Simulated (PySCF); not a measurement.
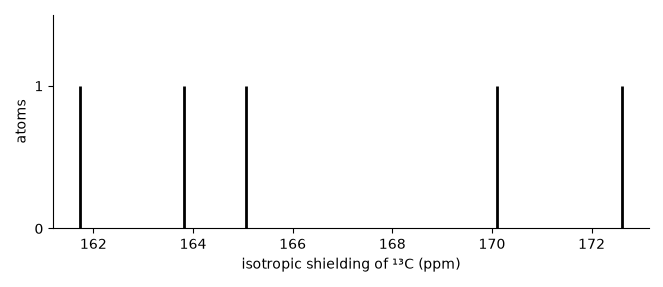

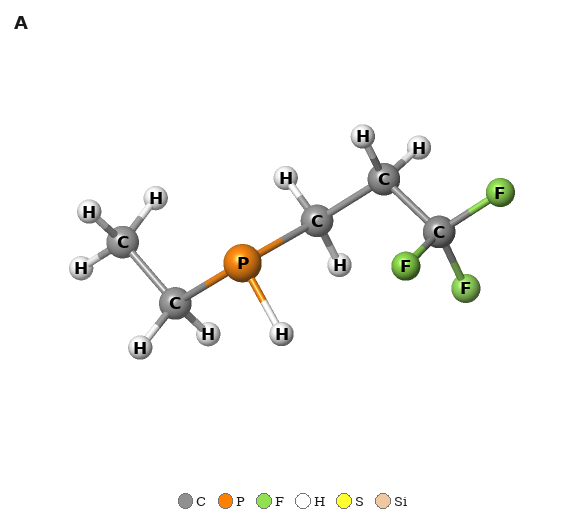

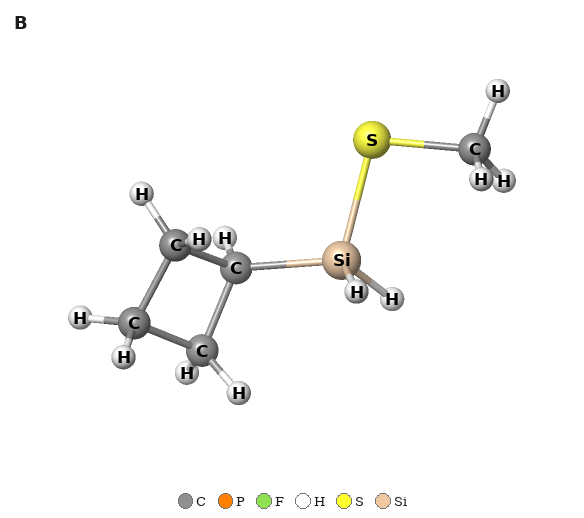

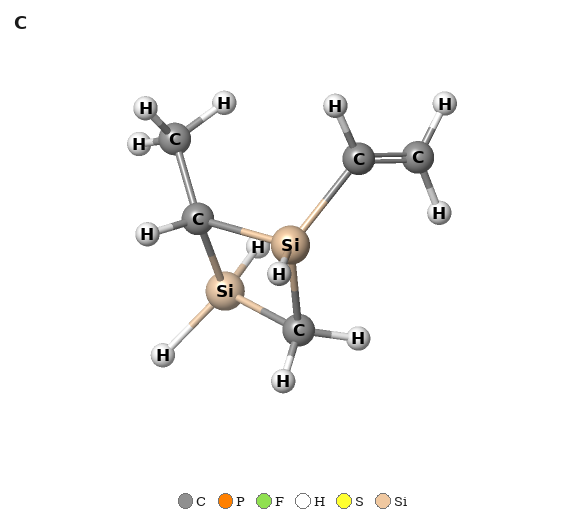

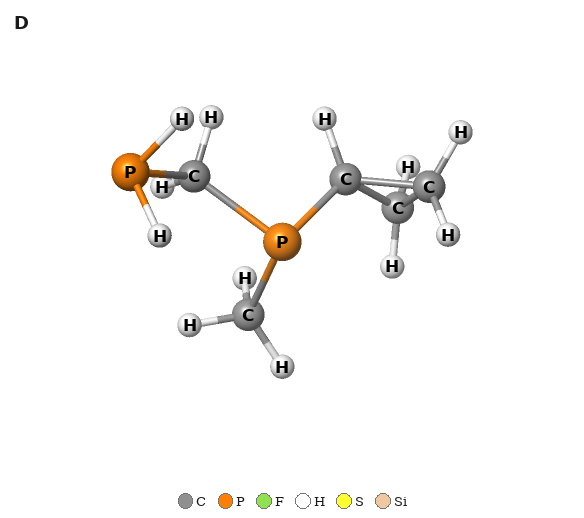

The sticks are computed shieldings of one of the molecules, for one fixed geometry (GFN2-xTB) with near-equal lines merged to their mean. Low shielding means a high chemical shift. Method: GIAO PBE0/pcSseg-1 NMR shielding, non-relativistic, gas phase (PySCF 2.14.0).

Which molecule gives this pattern?

Answer. B, `CS[SiH2]C1CCC1`. Its 5 C atoms give lines at 161.7, 163.8, 165.1, 170.1, 172.6 ppm.

The geometry is semi-empirical. Around Si such bond lengths and angles can be off by a tenth of an ångström or more and by several degrees, and values that hang on the shape move with them.

Run times: 4 timed runs behind this (PBE0/pcSseg-1 NMR shielding; inputs of 19 atoms) needed 27 to 43 s of wall time each, on one thread of various Intel Xeon processors. The hosts were shared with other jobs.
